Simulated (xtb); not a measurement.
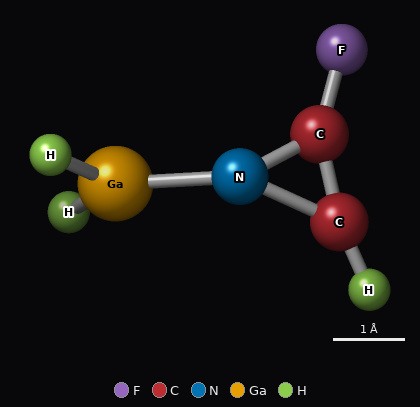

*The structure (ball-and-stick view, seen on its broad side). Sticks mark near contacts.*

Bond lengths as drawn: C–C 1.28 Å, C–F 1.30 Å, C–H 1.05 Å, C–N 1.40 to 1.61 Å, Ga–H 1.56 to 1.59 Å and Ga–N 1.88 Å.

## Frequency calculation, with input and output: C$_{2}$H$_{3}$FGaN

The run: frequency calculation of C$_{2}$H$_{3}$FGaN, SMILES FC1=C[N]1[GaH2]. Method and program: GFN2-xTB (xtb 6.7.1 later snapshot).

The geometry was optimised with GFN2-xTB.

### Input file (mol.xyz)
```
8

F      0.13862     0.53589     2.37596
C      0.65084     0.18974     1.23069
C      1.61249     0.20943     0.38373
N      0.20663    -0.53089     0.11879
Ga    -1.26677    -0.24111    -1.01084
H      2.49077     0.42353    -0.15864
H     -1.83654     1.02835    -1.78856
H     -1.99605    -1.61494    -1.15112
```

### File .CHRG
```
0
```

### File .UHF
```
0
```

### File xtb.inp
```
$symmetry
   desy=0.01
$end
```

Machine: 1 thread of Arm Neoverse V2, 24 GiB of memory available, shared host.

Run as:
```bash
xtb mol.xyz --hess -I xtb.inp --parallel 1 > run.log 2> xtb.err
```

### What the program printed
```
* xtb version 6.7.1
   ID    Z sym.   atoms
    1    9 F      1
    2    6 C      2, 3
    3    7 N      4
    4   31 Ga     5
    5    1 H      6-8

           -------------------------------------------------
          |                Calculation Setup                |
           -------------------------------------------------

          program call               : xtb mol.xyz --hess -I xtb.inp --parallel 1
          coordinate file            : mol.xyz
          omp threads                :                     1

           -------------------------------------------------
          |                 G F N 2 - x T B                 |
           -------------------------------------------------

      * Hamiltonian:
        H0-scaling (s, p, d)           1.850000    2.230000    2.230000
        zeta-weighting                 0.500000
      * Dispersion:
        s8                             2.700000
        a1                             0.520000
        a2                             5.000000
        s9                             5.000000
      * Repulsion:
        kExp                           1.500000    1.000000
        rExp                           1.000000
      * Coulomb:
        alpha                          2.000000
        third order                    shell-resolved
        anisotropic                    true
        a3                             3.000000
        a5                             4.000000
        cn-shift                       1.200000
        cn-exp                         4.000000
        max-rad                        5.000000

          ...................................................
          :                      SETUP                      :
          :.................................................:
          :  # basis functions                  29          :
          :  # atomic orbitals                  28          :
          :  # shells                           14          :
          :  # electrons                        26          :
          :  max. iterations                   250          :
          :  Hamiltonian                  GFN2-xTB          :
          :  restarted?                      false          :
          :  GBSA solvation                  false          :
          :  PC potential                    false          :
          :  electronic temp.          300.0000000     K    :
          :  accuracy                    1.0000000          :
          :  -> integral cutoff          0.2500000E+02      :
          :  -> integral neglect         0.1000000E-07      :
          :  -> SCF convergence          0.1000000E-05 Eh   :
          :  -> wf. convergence          0.1000000E-03 e    :
          :  Broyden damping             0.4000000          :
          :  net charge                          0          :
          :  unpaired electrons                  0          :
          ...................................................

 iter      E             dE          RMSdq      gap      omega  full diag
   1    -14.5869577 -0.145870E+02  0.140E+01    2.61       0.0  T
   2    -14.6262321 -0.392744E-01  0.992E+00    3.27       1.0  T
   3    -14.5435225  0.827096E-01  0.518E+00    3.14       1.0  T
   4    -14.6114444 -0.679220E-01  0.227E+00    3.10       1.0  T
   5    -14.6521666 -0.407222E-01  0.492E-01    3.09       1.0  T
   6    -14.6524912 -0.324571E-03  0.192E-01    3.07       1.0  T
   7    -14.6525038 -0.125969E-04  0.783E-02    3.08       1.0  T
   8    -14.6525112 -0.743105E-05  0.242E-02    3.08       1.5  T
   9    -14.6525122 -0.972405E-06  0.396E-03    3.08       8.9  T
  10    -14.6525122 -0.373052E-08  0.123E-03    3.08      28.8  T
  11    -14.6525122 -0.149876E-08  0.389E-04    3.08      91.0  T
  12    -14.6525122 -0.148388E-09  0.990E-05    3.08     357.0  T

   *** convergence criteria satisfied after 12 iterations ***

         #    Occupation            Energy/Eh            Energy/eV
      -------------------------------------------------------------
         1        2.0000           -0.8700489             -23.6752
       ...           ...                  ...                  ...
         7        2.0000           -0.5629589             -15.3189
         8        2.0000           -0.5232926             -14.2395
         9        2.0000           -0.4983593             -13.5610
        10        2.0000           -0.4780607             -13.0087
        11        2.0000           -0.4681222             -12.7383
        12        2.0000           -0.4243030             -11.5459
        13        2.0000           -0.3626857              -9.8692 (HOMO)
        14                         -0.2495706              -6.7912 (LUMO)
        15                         -0.2313117              -6.2943
        16                         -0.1991195              -5.4183
        17                         -0.1569060              -4.2696
        18                         -0.1030117              -2.8031
       ...                                ...                  ...
        28                          1.1310507              30.7775
      -------------------------------------------------------------
                  HL-Gap            0.1131151 Eh            3.0780 eV
             Fermi-level           -0.3061282 Eh           -8.3302 eV

 SCC (total)                   0 d,  0 h,  0 min,  0.003 sec
 SCC setup                      ...        0 min,  0.000 sec (  1.666%)
 Dispersion                     ...        0 min,  0.000 sec (  0.847%)
 classical contributions        ...        0 min,  0.000 sec (  0.142%)
 integral evaluation            ...        0 min,  0.000 sec ( 14.307%)
 iterations                     ...        0 min,  0.002 sec ( 58.252%)
 molecular gradient             ...        0 min,  0.001 sec ( 23.156%)
 printout                       ...        0 min,  0.000 sec (  1.386%)

         :::::::::::::::::::::::::::::::::::::::::::::::::::::
         ::                     SUMMARY                     ::
         :::::::::::::::::::::::::::::::::::::::::::::::::::::
         :: total energy             -14.517033687820 Eh    ::
         :: gradient norm              0.000072617527 Eh/a0 ::
         :: HOMO-LUMO gap              3.078019265515 eV    ::
         ::.................................................::
         :: SCC energy               -14.652509208741 Eh    ::
         :: -> isotropic ES            0.031075366005 Eh    ::
         :: -> anisotropic ES          0.002986314913 Eh    ::
         :: -> anisotropic XC          0.004027886055 Eh    ::
         :: -> dispersion             -0.004376001378 Eh    ::
         :: repulsion energy           0.135475520921 Eh    ::
         :: add. restraining           0.000000000000 Eh    ::
         :: total charge               0.000000000000 e     ::
         :::::::::::::::::::::::::::::::::::::::::::::::::::::

           -------------------------------------------------
          |                Numerical Hessian                |
           -------------------------------------------------
step length          :   0.00500
SCC accuracy         :   0.30000
Hessian scale factor :   1.00000
frozen atoms in %    :   0.00000    0
RMS gradient         :   0.00007
estimated CPU  time      0.00 min

writing file <hessian>, containing the non-mass-weighted Hessian matrix in atomic units (Eₕ/Bohr²).

 projected vibrational frequencies (cm⁻¹)
eigval :       -0.00    -0.00     0.00     0.00     0.00     0.00
eigval :       68.15   123.23   141.22   185.51   347.45   358.01
eigval :      390.75   457.20   472.08   507.87   678.29   771.08
eigval :      984.00  1184.75  1492.29  1653.27  1952.55  3310.36
           -------------------------------------------------
          |                Property Printout                |
           -------------------------------------------------

    * Orbital Energies and Occupations

         #    Occupation            Energy/Eh            Energy/eV
      -------------------------------------------------------------
         1        2.0000           -0.8700496             -23.6753
         2        2.0000           -0.7141742             -19.4337
         3        2.0000           -0.6234104             -16.9639
         4        2.0000           -0.6199407             -16.8694
         5        2.0000           -0.5872486             -15.9798
         6        2.0000           -0.5751683             -15.6511
         7        2.0000           -0.5629590             -15.3189
         8        2.0000           -0.5232928             -14.2395
         9        2.0000           -0.4983595             -13.5611
        10        2.0000           -0.4780607             -13.0087
        11        2.0000           -0.4681222             -12.7383
        12        2.0000           -0.4243029             -11.5459
        13        2.0000           -0.3626857              -9.8692 (HOMO)
        14                         -0.2495707              -6.7912 (LUMO)
        15                         -0.2313118              -6.2943
        16                         -0.1991195              -5.4183
        17                         -0.1569060              -4.2696
        18                         -0.1030118              -2.8031
        19                         -0.0548574              -1.4927
        20                         -0.0194946              -0.5305
        21                         -0.0042055              -0.1144
        22                          0.0477066               1.2982
        23                          0.0855436               2.3278
        24                          0.2730357               7.4297
       ...                                ...                  ...
        28                          1.1310506              30.7775
      -------------------------------------------------------------
                  HL-Gap            0.1131150 Eh            3.0780 eV
             Fermi-level           -0.3061282 Eh           -8.3302 eV

     #   Z          covCN         q      C6AA      α(0)
     1   9          0.785    -0.151    10.744     3.872
     2   6          2.691     0.288    22.115     7.696
     3   6          2.789    -0.049    29.201     8.852
     4   7          2.594    -0.259    26.730     7.678
     5  31          2.616     0.171   214.379    32.835
     6   1          0.928     0.115     1.652     2.010
     7   1          0.891    -0.059     4.332     3.257
     8   1          0.902    -0.057     4.267     3.232

 Mol. C6AA /au·bohr⁶  :       1442.930136
 Mol. C8AA /au·bohr⁸  :      68731.931302
 Mol. α(0) /au        :         69.431934

Wiberg/Mayer (AO) data.
largest (>0.10) Wiberg bond orders for each atom

 ---------------------------------------------------------------------------
     #   Z sym  total        # sym  WBO       # sym  WBO       # sym  WBO
 ---------------------------------------------------------------------------
     1   9      1.214 --     2      1.014     3      0.116
     2   6      3.892 --     3      1.836     1      1.014     4      1.007
     3   6      3.884 --     2      1.836     6      0.955     4      0.849
                             1      0.116
     4   7      3.196 --     5      1.098     2      1.007     3      0.849
     5  31      2.800 --     4      1.098     8      0.778     7      0.771
     6   1      0.987 --     3      0.955
     7   1      0.997 --     5      0.771     8      0.118
     8   1      0.997 --     5      0.778     7      0.118
 ---------------------------------------------------------------------------

Topologies differ in total number of bonds
Writing topology from bond orders to xtbtopo.mol

molecular dipole:
                 x           y           z       tot (Debye)
 q only:        0.615       0.263      -0.142
   full:        0.620       0.520      -0.211       2.124
molecular quadrupole (traceless):
                xx          xy          yy          xz          yz          zz
 q only:        3.381       0.744      -1.084      -0.032      -0.405      -2.297
Molecule has no symmetry elements
It seems to be the C1 point group
  q+dip:        4.277       0.543      -1.473      -1.055      -1.651      -2.804
   full:        4.055       0.529      -2.806      -2.787      -0.022      -1.249

           -------------------------------------------------
          |               Frequency Printout                |
           -------------------------------------------------
 projected vibrational frequencies (cm⁻¹)
eigval :       -0.00    -0.00     0.00     0.00     0.00     0.00
eigval :       68.15   123.23   141.22   185.51   347.45   358.01
eigval :      390.75   457.20   472.08   507.87   678.29   771.08
eigval :      984.00  1184.75  1492.29  1653.27  1952.55  3310.36
 reduced masses (amu)
    1:     15.42    2:     10.68    3:      8.98    4:     10.83    5:      6.63    6:     12.47
    7:      7.41    8:      1.08    9:      2.68   10:      1.93   11:      3.22   12:      1.59
   13:      1.65   14:      4.65   15:      2.55   16:      6.62   17:      1.04   18:      1.15
   19:     10.49   20:     10.68   21:      1.03   22:      1.02   23:      7.85   24:      1.11
 IR intensities (km·mol⁻¹)
    1:      0.14    2:      0.12    3:      0.81    4:      0.27    5:      1.55    6:      0.53
    7:      4.11    8:      1.22    9:      1.14   10:     91.54   11:     38.18   12:    103.09
   13:     81.06   14:     61.36   15:     84.62   16:     52.86   17:    333.18   18:     11.13
   19:    144.97   20:    162.09   21:    576.08   22:    486.64   23:    202.44   24:     53.09
 Raman intensities (Ä⁴*amu⁻¹)
    1:      0.00    2:      0.00    3:      0.00    4:      0.00    5:      0.00    6:      0.00
    7:      0.00    8:      0.00    9:      0.00   10:      0.00   11:      0.00   12:      0.00
   13:      0.00   14:      0.00   15:      0.00   16:      0.00   17:      0.00   18:      0.00
   19:      0.00   20:      0.00   21:      0.00   22:      0.00   23:      0.00   24:      0.00
 output can be read by thermo (or use thermo option).
 writing <g98.out> molden fake output.
 recommended (thermochemical) frequency scaling factor: 1.0
           -------------------------------------------------
          |             Thermodynamic Functions             |
           -------------------------------------------------

c1  symmetry found (for desy threshold:  0.10E-01) used in thermo

          ...................................................
          :                      SETUP                      :
          :.................................................:
          :  # frequencies                          18      :
          :  # imaginary freq.                       0      :
          :  linear?                             false      :
          :  only rotor calc.                    false      :
          :  symmetry                               c1      :
          :  rotational number                       1      :
          :  scaling factor                  1.0000000      :
          :  rotor cutoff                   50.0000000 cm⁻¹ :
          :  imag. cutoff                  -20.0000000 cm⁻¹ :
          :.................................................:

    mode    ω/cm⁻¹     T·S(HO)/kcal·mol⁻¹    T·S(FR)/kcal·mol⁻¹   T·S(vib)
   ------------------------------------------------------------------------
       1     68.15    -1.25404 ( 77.54%)    -0.96450 ( 22.46%)    -1.18899
       2    123.23    -0.90908 ( 97.36%)    -0.78916 (  2.64%)    -0.90592
       3    141.22    -0.83102 ( 98.45%)    -0.74881 (  1.55%)    -0.82975
       4    185.51    -0.67748 ( 99.47%)    -0.66805 (  0.53%)    -0.67743
   ------------------------------------------------------------------------

   temp. (K)  partition function   enthalpy   heat capacity  entropy
                                   cal/mol     cal/K/mol   cal/K/mol   J/K/mol
 298.15  VIB   71.0                 2988.248     18.242     18.262
         ROT  0.193E+06              888.727      2.981     27.170
         INT  0.137E+08             3876.976     21.223     45.432
         TR   0.452E+26             1481.212      4.968     40.495
         TOT                        5358.1880    26.1907    85.9264   359.5162

       T/K    H(0)-H(T)+PV         H(T)/Eh          T*S/Eh         G(T)/Eh
   ------------------------------------------------------------------------
    298.15    0.853882E-02    0.428892E-01    0.408264E-01    0.206275E-02
   ------------------------------------------------------------------------

         :::::::::::::::::::::::::::::::::::::::::::::::::::::
         ::                  THERMODYNAMIC                  ::
         :::::::::::::::::::::::::::::::::::::::::::::::::::::
         :: total free energy         -14.514970939433 Eh   ::
         ::.................................................::
         :: total energy              -14.517033687822 Eh   ::
         :: zero point energy           0.034350357388 Eh   ::
         :: G(RRHO) w/o ZPVE           -0.032287608998 Eh   ::
         :: G(RRHO) contrib.            0.002062748389 Eh   ::
         :::::::::::::::::::::::::::::::::::::::::::::::::::::

           -------------------------------------------------
          | TOTAL ENERGY              -14.517033687822 Eh   |
          | TOTAL ENTHALPY            -14.474144514272 Eh   |
          | TOTAL FREE ENERGY         -14.514970939433 Eh   |
          | GRADIENT NORM               0.000072619292 Eh/α |
          | HOMO-LUMO GAP               3.078014943101 eV   |
           -------------------------------------------------

------------------------------------------------------------------------
------------------------------------------------------------------------
 total:
 *  cpu-time:     0 d,  0 h,  0 min,  0.112 sec
 * ratio c/w:     1.000 speedup
 SCF:
 *  cpu-time:     0 d,  0 h,  0 min,  0.004 sec
 * ratio c/w:     0.999 speedup
 analytical hessian:
 *  cpu-time:     0 d,  0 h,  0 min,  0.102 sec
 * ratio c/w:     1.000 speedup
```

### File vibspectrum
```
$vibrational spectrum
#  mode     symmetry     wave number   IR intensity    selection rules
#                         cm**(-1)      (km*mol⁻¹)        IR
     1                      -0.00         0.00000          -
     2                      -0.00         0.00000          -
     3                       0.00         0.00000          -
     4                       0.00         0.00000          -
     5                       0.00         0.00000          -
     6                       0.00         0.00000          -
     7        a             68.15         4.10547         YES
     8        a            123.23         1.21737         YES
     9        a            141.22         1.14179         YES
    10        a            185.51        91.53931         YES
    11        a            347.45        38.18120         YES
    12        a            358.01       103.08899         YES
    13        a            390.75        81.05912         YES
    14        a            457.20        61.36024         YES
    15        a            472.08        84.61505         YES
    16        a            507.87        52.86131         YES
    17        a            678.29       333.18394         YES
    18        a            771.08        11.13203         YES
    19        a            984.00       144.96947         YES
    20        a           1184.75       162.09274         YES
    21        a           1492.29       576.07969         YES
    22        a           1653.27       486.64013         YES
    23        a           1952.55       202.44212         YES
    24        a           3310.36        53.08655         YES
$end
```

### Standard error
```
normal termination of xtb
```

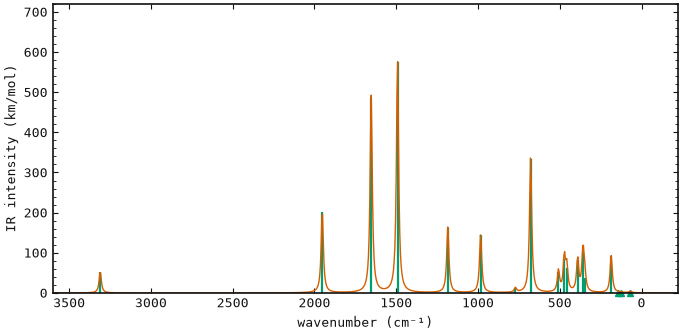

*Harmonic infrared spectrum, unscaled: sticks (degenerate modes added up, dark ones marked on the axis) with a Lorentzian envelope of 16 cm⁻¹ full width, scaled to the tallest stick.*

18 modes from 68 to 3310 cm⁻¹, none imaginary. The strongest line is at 1492 cm⁻¹ (576 km/mol).

### Key numbers

- outcome: converged
- electrons treated: 26
- total energy: −14.517034 hartree
- dispersion energy: −0.004376 hartree
- basis functions: 29
- HOMO: −9.87 eV
- LUMO: −6.79 eV
- zero-point energy: 0.034350 hartree
- dipole moment: 2.13 D
- wavenumbers, lowest and highest: 68 and 3310 cm⁻¹
- peak memory: 0.073 GiB

### Notes

Settings noted for this run: method = gfn2-xtb; task = frequencies; x = {"symmetry_threshold": 0.01}; geo = {"prev": "A"}.
